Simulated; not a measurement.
# Ionisation energy of 1T-PtSe₂ under 1T-ZnBr₂

1T-PtSe₂ under 1T-ZnBr₂ between vacuum on both sides (PBE-D3(BJ), 18 × 18 k-points in the plane). The curve is the electrostatic potential energy of an electron, averaged over planes parallel to the surface; zero is the valence edge.

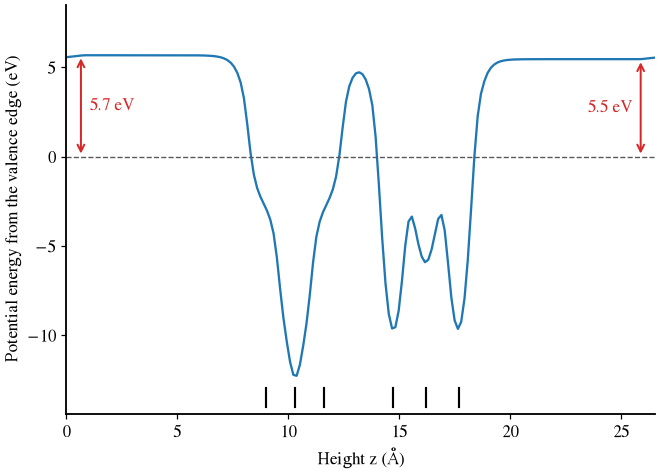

Away from the layers the potential is flat, and its height above the valence edge is the ionisation energy: 5.5 eV on the upper face and 5.7 eV on the lower one. The difference of 0.2 eV is the step that the slab's dipole makes between its two sides. The ticks at the foot mark the six atomic layers, 8.7 Å from the first to the last. Near the atoms the curve depends on how their cores are smoothed; only its flat parts count here. PBE puts the valence edge too high as a rule, so measured ionisation energies tend to be larger. Both sheets share one cell in the plane, so at least one of them is strained.

Values given without a source come from calculations.

Measured cost: 50 s on 4 threads of Intel Xeon at 2.50GHz (Skylake/Cascade Lake), shared host (SCF, bands and DOS, PBE-D3(BJ), ZnPtSe2Br2, 6 atoms, k-mesh 18×18×1, cutoff 420 eV).
